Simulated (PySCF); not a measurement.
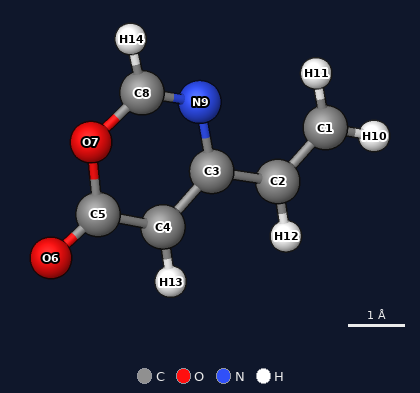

The structure (ball-and-stick view, seen at a tilt; atoms are numbered from 1 in the order of the input). Bond lengths as drawn: C–C 1.33 to 1.45 Å, C–H 1.08 Å, C–N 1.27 to 1.38 Å and C–O 1.20 to 1.40 Å.

# NMR shielding calculation of C6H5NO2

The run: NMR shielding calculation of C6H5NO2. Method and program: GIAO PBE0/pcSseg-1 NMR shielding, non-relativistic, gas phase (PySCF 2.14.0).

The geometry comes from this level: GFN2-xTB. Figures and captions count atoms from 1; the log counts them from 0 in places.

**Input file**
```
{"job": {"kind": "nmr", "xc": "PBE0", "basis": "pcSseg-1", "pop": false}, "charge": 0, "multiplicity": 1}
C      2.487341     0.729120    -0.252674
C      1.669724    -0.274911     0.046582
C      0.223892    -0.142561     0.035234
C     -0.611658    -1.174880     0.342321
C     -2.042226    -1.000635     0.318406
O     -2.886024    -1.816598     0.564807
O     -2.456706     0.291750    -0.040488
C     -1.552215     1.217236    -0.318759
N     -0.288258     1.094536    -0.305870
H      3.557243     0.613825    -0.239708
H      2.090989     1.694161    -0.518391
H      2.045616    -1.251945     0.316423
H     -0.246580    -2.152122     0.612312
H     -1.991816     2.172551    -0.582361
```

The first line tells a small driver script what to run in PySCF; the rest is the geometry in Å.

Hardware: 1 CPU thread, shared host.

Command:
```bash
OMP_NUM_THREADS=1 python <driver script> task.json out
```

**The program's output**
```
coarse grid: 12856 points
cycle   1  E = -436.0302179355  dE =  1.906e+00  |g| = 9.475e-01  |ddm| = 3.689e+00
cycle   2  E = -435.4935526198  dE =  5.367e-01  |g| = 1.899e+00  |ddm| = 2.617e+00
cycle   3  E = -436.1886501000  dE = -6.951e-01  |g| = 3.084e-01  |ddm| = 2.064e+00
cycle   4  E = -436.2057174221  dE = -1.707e-02  |g| = 1.013e-01  |ddm| = 2.857e-01
cycle   5  E = -436.2073042446  dE = -1.587e-03  |g| = 2.771e-02  |ddm| = 6.554e-02
cycle   6  E = -436.2074579885  dE = -1.537e-04  |g| = 9.596e-03  |ddm| = 2.675e-02
cycle   7  E = -436.2074757277  dE = -1.774e-05  |g| = 3.622e-03  |ddm| = 9.275e-03
cycle   8  E = -436.2074784811  dE = -2.753e-06  |g| = 1.030e-03  |ddm| = 3.302e-03
final grid: 127520 points
cycle   9  E = -436.2806205992  dE = -1.654e-05  |g| = 1.365e-02  |ddm| = 3.513e-02
cycle  10  E = -436.2805433347  dE =  7.726e-05  |g| = 2.427e-02  |ddm| = 2.902e-02
cycle  11  E = -436.2806545239  dE = -1.112e-04  |g| = 2.678e-03  |ddm| = 2.098e-02
cycle  12  E = -436.2806559733  dE = -1.449e-06  |g| = 5.294e-04  |ddm| = 2.293e-03
cycle  13  E = -436.2806560231  dE = -4.979e-08  |g| = 1.542e-04  |ddm| = 4.680e-04
cycle  14  E = -436.2806560274  dE = -4.309e-09  |g| = 7.126e-05  |ddm| = 1.755e-04
cycle  15  E = -436.2806560284  dE = -9.388e-10  |g| = 2.328e-05  |ddm| = 6.693e-05
```

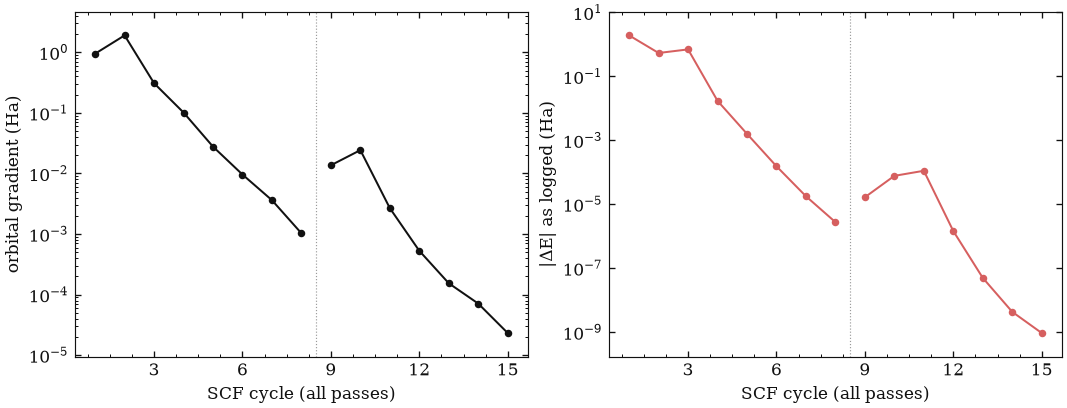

Convergence of the self-consistent field: orbital gradient and size of the energy change against the SCF cycle. The dotted line marks the change from a coarse to the final integration grid. The first 8 cycles use a coarse grid, the final grid takes over at cycle 9, and the field converges after 15 cycles in all.

```
converged SCF energy = -436.2806560284

GIAO shielding tensors (ppm)
atom      isotropic    diamagn.    paramagn.     s11        s22        s33       span
  0 C       49.393     253.190    -203.797    -68.038     39.791    176.426    244.464
  1 C       46.590     253.524    -206.934    -65.171     58.347    146.594    211.766
  2 C       21.889     254.844    -232.955    -89.142     17.720    137.090    226.232
  3 C       72.810     256.687    -183.877     -5.313     84.612    139.130    144.443
  4 C       25.103     247.118    -222.014    -88.510     72.926     90.894    179.403
  5 O      -96.055     397.300    -493.354   -367.312   -194.826    273.974    641.285
  6 O       10.774     398.951    -388.176   -178.371    -27.042    237.735    416.106
  7 C       24.011     251.313    -227.302    -61.473     43.476     90.030    151.502
  8 N        8.395     332.579    -324.184   -156.449    -98.058    279.693    436.142
  9 H       25.475      27.624      -2.149     22.924     25.166     28.334      5.410
 10 H       24.370      31.081      -6.710     21.703     22.767     28.641      6.938
 11 H       25.038      31.424      -6.386     23.242     23.273     28.598      5.356
 12 H       25.690      32.964      -7.273     22.857     24.824     29.389      6.532
 13 H       23.759      28.484      -4.724     18.872     25.641     26.765      7.893
```

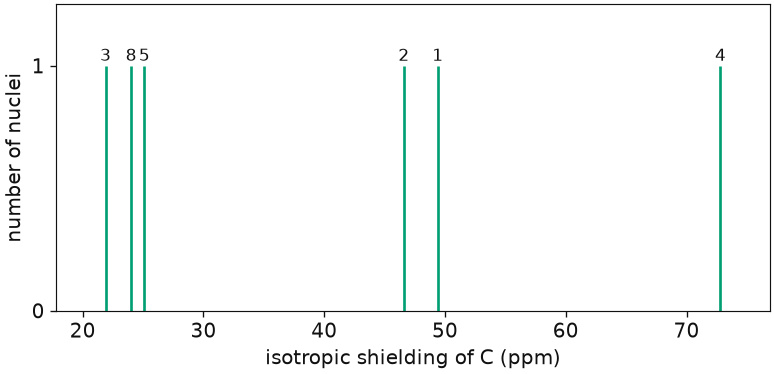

Isotropic shieldings of the carbon nuclei in this fixed geometry, labelled by atom number; shielding grows to the right, so chemical shift grows to the left. The least shielded is C3 (21.9 ppm), the most shielded C4 (72.8 ppm).

**Key numbers**

```csv
quantity,value
outcome,converged
total energy,−436.280656 hartree
HOMO,−7.48 eV
LUMO,−2.39 eV
dipole moment,3.64 D
"isotropic shielding, C",21.9 to 72.8 ppm
"isotropic shielding, O",−96.1 to 10.8 ppm
"isotropic shielding, N",8.4 ppm
"isotropic shielding, H",23.8 to 25.7 ppm
wall time,32 s
peak memory,0.81 GiB
```

Hardware: one thread of Arm Neoverse V1. The machine was shared with other jobs.
